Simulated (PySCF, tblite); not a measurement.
# C7H5F3: a rotation path, then NMR shifts on frames, part 2 of 2

tblite 0.8.0 and PySCF 2.14.0. Atoms count from 0.

## (5) NMR shieldings: image 4, PBE0/pcSseg-1

The job: settings as JSON, then the geometry in Å.

```
{"job": {"kind": "nmr", "xc": "PBE0", "basis": "pcSseg-1", "pop": false}, "charge": 0, "multiplicity": 1}
C      2.740000    -1.251700     1.641500
C      1.637600    -0.840400     1.391500
C      0.324600    -0.381500     1.226000
C     -0.241200     0.058900     0.080300
C     -1.620700     0.504600     0.082700
C     -2.356100     0.958200    -0.929000
C      0.635100     0.057900    -1.149600
F      1.098400    -1.177500    -1.426000
F      1.721300     0.838800    -0.981800
F      0.065000     0.483700    -2.282600
H      3.711800    -1.600700     1.829000
H     -0.271800    -0.393200     2.129800
H     -2.074900     0.441100     1.065000
H     -3.377000     1.256400    -0.762800
H     -1.996500     1.053400    -1.936000
```

Method: GIAO PBE0/pcSseg-1 NMR shielding, non-relativistic, gas phase.

The program printed:

```text
coarse grid: 13960 points
cycle   1  E = -568.2779903842  dE =  1.696e+00  |g| = 9.313e-01  |ddm| = 3.997e+00
cycle   2  E = -568.1199795135  dE =  1.580e-01  |g| = 1.392e+00  |ddm| = 1.490e+00
cycle   3  E = -568.4296352738  dE = -3.097e-01  |g| = 1.485e-01  |ddm| = 9.134e-01
cycle   4  E = -568.4332802930  dE = -3.645e-03  |g| = 9.156e-02  |ddm| = 1.901e-01
cycle   5  E = -568.4352974547  dE = -2.017e-03  |g| = 2.950e-02  |ddm| = 8.311e-02
cycle   6  E = -568.4354822605  dE = -1.848e-04  |g| = 9.160e-03  |ddm| = 2.699e-02
cycle   7  E = -568.4355026516  dE = -2.039e-05  |g| = 1.880e-03  |ddm| = 9.128e-03
cycle   8  E = -568.4355035791  dE = -9.275e-07  |g| = 4.368e-04  |ddm| = 2.272e-03
final grid: 140128 points
cycle   9  E = -568.5159852361  dE = -5.246e-05  |g| = 6.912e-03  |ddm| = 6.420e-02
cycle  10  E = -568.5159820224  dE =  3.214e-06  |g| = 8.543e-03  |ddm| = 1.327e-02
cycle  11  E = -568.5159958099  dE = -1.379e-05  |g| = 1.715e-03  |ddm| = 6.762e-03
cycle  12  E = -568.5159963928  dE = -5.829e-07  |g| = 6.301e-04  |ddm| = 1.693e-03
cycle  13  E = -568.5159964859  dE = -9.314e-08  |g| = 2.053e-04  |ddm| = 5.757e-04
cycle  14  E = -568.5159964944  dE = -8.507e-09  |g| = 6.134e-05  |ddm| = 1.667e-04
cycle  15  E = -568.5159964953  dE = -8.520e-10  |g| = 1.550e-05  |ddm| = 5.962e-05
converged SCF energy = -568.5159964953

GIAO shielding tensors (ppm)
atom      isotropic    diamagn.    paramagn.     s11        s22        s33       span
  0 C       77.907     260.961    -183.054     32.288     36.568    164.866    132.578
  1 C      103.331     248.751    -145.419      3.848      7.770    298.376    294.528
  2 C       59.934     252.400    -192.466    -36.166     64.737    151.230    187.396
  3 C       36.905     263.428    -226.523    -73.874     43.183    141.406    215.280
  4 C       47.433     250.211    -202.779    -62.244     61.148    143.394    205.637
  5 C       57.848     253.418    -195.570    -46.497     49.252    170.789    217.286
  6 C       53.115     236.732    -183.618     46.548     48.169     64.628     18.080
  7 F      232.853     473.333    -240.480    157.873    210.393    330.293    172.420
  8 F      232.710     473.350    -240.640    157.912    209.720    330.498    172.586
  9 F      263.308     473.367    -210.059    192.529    258.155    339.240    146.711
 10 H       27.848      34.364      -6.516     24.537     25.187     33.821      9.284
 11 H       25.660      30.519      -4.860     22.195     25.974     28.811      6.616
 12 H       25.279      30.920      -5.642     22.932     24.079     28.825      5.893
 13 H       25.970      27.269      -1.298     24.150     24.976     28.786      4.636
 14 H       25.277      31.296      -6.020     22.259     23.245     30.325      8.066
```

Run time: 29 s. Hardware: 1 thread of Arm Neoverse V1, shared host; peak memory 0.91 GiB.

This run: δ C3 150.0, C4 139.5, C6 133.8, C5 129.1, H14 6.44, H12 6.44 ppm.

## (6) NMR shieldings: image 6, PBE0/pcSseg-1

The job: settings as JSON, then the geometry in Å.

```
{"job": {"kind": "nmr", "xc": "PBE0", "basis": "pcSseg-1", "pop": false}, "charge": 0, "multiplicity": 1}
C      2.778700    -1.170400     1.686300
C      1.666100    -0.780400     1.448200
C      0.348100    -0.342400     1.265700
C     -0.215700     0.083800     0.115100
C     -1.610800     0.481400     0.086900
C     -2.337800     0.849500    -0.964900
C      0.603400     0.077500    -1.152100
F      0.512000    -1.110800    -1.787100
F      1.911500     0.290100    -0.942400
F      0.246300     1.005500    -2.053300
H      3.761400    -1.494200     1.860000
H     -0.260200    -0.360100     2.162200
H     -2.081300     0.451500     1.062300
H     -3.367000     1.138000    -0.839100
H     -1.959100     0.888800    -1.969700
```

Level: GIAO PBE0/pcSseg-1 NMR shielding, non-relativistic, gas phase.

The program printed:

```text
coarse grid: 13960 points
cycle   1  E = -568.2780988738  dE =  1.697e+00  |g| = 9.318e-01  |ddm| = 3.972e+00
cycle   2  E = -568.1199391198  dE =  1.582e-01  |g| = 1.392e+00  |ddm| = 1.514e+00
cycle   3  E = -568.4297388246  dE = -3.098e-01  |g| = 1.500e-01  |ddm| = 9.250e-01
cycle   4  E = -568.4335252392  dE = -3.786e-03  |g| = 9.112e-02  |ddm| = 1.896e-01
cycle   5  E = -568.4355158162  dE = -1.991e-03  |g| = 2.965e-02  |ddm| = 8.226e-02
cycle   6  E = -568.4357021961  dE = -1.864e-04  |g| = 9.237e-03  |ddm| = 2.713e-02
cycle   7  E = -568.4357229596  dE = -2.076e-05  |g| = 1.872e-03  |ddm| = 9.153e-03
cycle   8  E = -568.4357238697  dE = -9.101e-07  |g| = 4.231e-04  |ddm| = 2.204e-03
final grid: 140128 points
cycle   9  E = -568.5166407098  dE = -5.418e-05  |g| = 6.717e-03  |ddm| = 6.536e-02
cycle  10  E = -568.5166379446  dE =  2.765e-06  |g| = 8.213e-03  |ddm| = 1.277e-02
cycle  11  E = -568.5166508459  dE = -1.290e-05  |g| = 1.649e-03  |ddm| = 6.508e-03
cycle  12  E = -568.5166513746  dE = -5.286e-07  |g| = 6.025e-04  |ddm| = 1.637e-03
cycle  13  E = -568.5166514586  dE = -8.404e-08  |g| = 2.115e-04  |ddm| = 5.552e-04
cycle  14  E = -568.5166514678  dE = -9.169e-09  |g| = 6.338e-05  |ddm| = 1.713e-04
cycle  15  E = -568.5166514687  dE = -9.184e-10  |g| = 1.601e-05  |ddm| = 6.067e-05
converged SCF energy = -568.5166514687

GIAO shielding tensors (ppm)
atom      isotropic    diamagn.    paramagn.     s11        s22        s33       span
  0 C       78.359     260.713    -182.354     34.035     36.654    164.389    130.354
  1 C      103.529     248.878    -145.349      4.520      7.151    298.917    294.396
  2 C       62.153     253.366    -191.213    -31.089     65.865    151.684    182.773
  3 C       37.646     263.606    -225.960    -71.505     44.020    140.423    211.927
  4 C       47.865     250.357    -202.492    -62.617     60.698    145.515    208.133
  5 C       57.066     253.766    -196.699    -48.514     49.694    170.020    218.534
  6 C       53.669     236.627    -182.957     47.313     49.321     64.374     17.061
  7 F      234.880     474.258    -239.378    154.563    219.497    330.580    176.017
  8 F      242.793     473.344    -230.551    166.309    234.357    327.714    161.404
  9 F      252.339     473.488    -221.149    175.462    252.580    328.976    153.514
 10 H       27.865      34.382      -6.517     24.562     25.198     33.836      9.274
 11 H       25.722      30.303      -4.582     22.087     26.257     28.821      6.733
 12 H       25.301      30.963      -5.662     23.063     24.159     28.680      5.617
 13 H       25.909      27.305      -1.396     24.077     24.941     28.707      4.629
 14 H       25.375      31.114      -5.739     22.191     23.541     30.393      8.203
```

Wall time 28 s (1 thread of Arm Neoverse V1, shared host); peak memory 0.91 GiB.

Key values: δ C3 149.3, C4 139.1, C6 133.3, C5 129.9, H12 6.42, H14 6.34 ppm.

## (7) Shielding tensors: image 8, PBE0/pcSseg-1

The job: settings as JSON, then the geometry in Å.

```
{"job": {"kind": "nmr", "xc": "PBE0", "basis": "pcSseg-1", "pop": false}, "charge": 0, "multiplicity": 1}
C      2.828700    -1.056000     1.747300
C      1.703200    -0.710800     1.500500
C      0.373600    -0.320700     1.296700
C     -0.207700     0.033000     0.132700
C     -1.606700     0.416200     0.086300
C     -2.294800     0.782600    -0.991600
C      0.547000     0.054100    -1.170800
F     -0.001900    -0.773700    -2.083200
F      1.832400    -0.305000    -1.082900
F      0.547900     1.279900    -1.733500
H      3.818700    -1.353000     1.926600
H     -0.238800    -0.309600     2.191300
H     -2.102000     0.388100     1.048100
H     -3.334400     1.048200    -0.911300
H     -1.869600     0.834600    -1.978100
```

Level: GIAO PBE0/pcSseg-1 NMR shielding, non-relativistic, gas phase.

The program printed:

```text
coarse grid: 13960 points
cycle   1  E = -568.2815137389  dE =  1.699e+00  |g| = 9.304e-01  |ddm| = 3.974e+00
cycle   2  E = -568.1262560466  dE =  1.553e-01  |g| = 1.386e+00  |ddm| = 1.531e+00
cycle   3  E = -568.4326968746  dE = -3.064e-01  |g| = 1.486e-01  |ddm| = 9.277e-01
cycle   4  E = -568.4364220130  dE = -3.725e-03  |g| = 8.983e-02  |ddm| = 1.879e-01
cycle   5  E = -568.4383474815  dE = -1.925e-03  |g| = 2.967e-02  |ddm| = 8.169e-02
cycle   6  E = -568.4385347112  dE = -1.872e-04  |g| = 9.191e-03  |ddm| = 2.710e-02
cycle   7  E = -568.4385552408  dE = -2.053e-05  |g| = 1.876e-03  |ddm| = 9.055e-03
cycle   8  E = -568.4385561445  dE = -9.037e-07  |g| = 4.201e-04  |ddm| = 2.138e-03
final grid: 140128 points
cycle   9  E = -568.5187236136  dE = -5.415e-05  |g| = 6.698e-03  |ddm| = 6.938e-02
cycle  10  E = -568.5187206396  dE =  2.974e-06  |g| = 8.294e-03  |ddm| = 1.279e-02
cycle  11  E = -568.5187336747  dE = -1.304e-05  |g| = 1.564e-03  |ddm| = 6.487e-03
cycle  12  E = -568.5187341475  dE = -4.728e-07  |g| = 5.773e-04  |ddm| = 1.583e-03
cycle  13  E = -568.5187342236  dE = -7.613e-08  |g| = 2.156e-04  |ddm| = 5.443e-04
cycle  14  E = -568.5187342333  dE = -9.662e-09  |g| = 6.682e-05  |ddm| = 1.734e-04
cycle  15  E = -568.5187342343  dE = -1.026e-09  |g| = 1.615e-05  |ddm| = 6.241e-05
cycle  16  E = -568.5187342344  dE = -5.730e-11  |g| = 4.475e-06  |ddm| = 1.759e-05
converged SCF energy = -568.5187342344

GIAO shielding tensors (ppm)
atom      isotropic    diamagn.    paramagn.     s11        s22        s33       span
  0 C       79.637     260.504    -180.867     34.326     36.974    167.611    133.285
  1 C      103.820     249.041    -145.221      5.871      6.714    298.875    293.004
  2 C       64.658     253.479    -188.821    -25.545     67.640    151.879    177.424
  3 C       38.163     264.192    -226.029    -69.155     43.928    139.716    208.871
  4 C       47.982     250.332    -202.350    -63.667     59.941    147.672    211.338
  5 C       56.150     253.907    -197.757    -51.536     50.566    169.419    220.955
  6 C       53.986     236.962    -182.976     47.974     50.480     63.505     15.530
  7 F      238.470     474.051    -235.581    154.750    233.983    326.677    171.928
  8 F      253.875     473.479    -219.603    179.673    249.940    332.013    152.341
  9 F      238.493     474.045    -235.552    154.858    233.804    326.818    171.961
 10 H       27.946      34.395      -6.449     24.564     25.208     34.065      9.501
 11 H       25.764      30.191      -4.427     21.957     26.488     28.846      6.889
 12 H       25.323      31.091      -5.768     23.282     24.172     28.516      5.234
 13 H       25.822      27.348      -1.526     23.995     24.875     28.597      4.601
 14 H       25.506      30.814      -5.308     22.508     23.462     30.549      8.042
```

Run time: 30 s. Hardware: 1 thread of Arm Neoverse V1, shared host; peak memory 0.91 GiB.

This run: δ C3 148.8, C4 138.9, C6 132.9, C5 130.8, H12 6.39, H14 6.21 ppm.

## (8) Run by run: NMR shifts

Shifts (ppm) of some atoms, chosen among heavy atoms and hydrogens apart, with basis size and wall time:

| frame | C5 | C2 | H14 | H13 | F9 | F8 | F7 | functions | time |
| --- | --- | --- | --- | --- | --- | --- | --- | --- | --- |
| image 0 | 130.8 | 122.3 | 6.22 | 5.90 | -67.6 | -67.6 | -82.9 | 195 | 38 s |
| image 2 | 129.9 | 124.7 | 6.36 | 5.81 | -81.1 | -64.1 | -72.3 | 195 | 32 s |
| image 4 | 129.1 | 127.0 | 6.44 | 5.75 | -92.4 | -61.8 | -61.9 | 195 | 29 s |
| image 6 | 129.9 | 124.8 | 6.34 | 5.81 | -81.4 | -71.8 | -63.9 | 195 | 28 s |
| image 8 | 130.8 | 122.3 | 6.21 | 5.89 | -67.5 | -82.9 | -67.5 | 195 | 30 s |

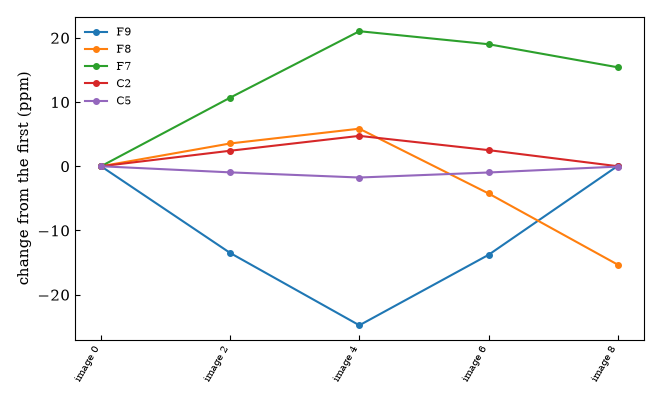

How five of the tabulated atoms move from run to run.

## (9) Outcome

This closing draws on all 2 parts.

| quantity | value |
| --- | --- |
| barrier | 0.058 eV (1.3 kcal/mol) at image 4 |
| end to end (GFN2-xTB) | 0.000 eV |
| ¹³C shifts against TMS (PBE0/pcSseg-1, image 0) | 148.7, 138.9, 132.9, 130.8, 122.3, 107.3, 83.1 ppm |
| ¹H shifts against TMS (PBE0/pcSseg-1, image 0) | 6.40, 6.22, 5.95, 5.90, 3.77 ppm |
| ¹⁹F shifts against CFCl3 (PBE0/pcSseg-1, image 0) | -67.6, -67.6, -82.9 ppm |
| range of the shift of F9 | -92.4 to -67.5 ppm |

In words: Along the band the dihedral turns by 121°, and the top (dihedral 120°) lies 1.3 kcal/mol above the start (GFN2-xTB, rough), so at room temperature this motion is fast. The top was not checked by a frequency run. Shifts at one fixed geometry are not the observed spectrum, which averages over the motion. In the first frame run (image 0): The largest span, 293 ppm, is at C1, where the paramagnetic term is -145 ppm. In ppm, F9 moves most: its shift spreads over 24.8 ppm, from -92.4 (image 4) to -67.5 (image 8).
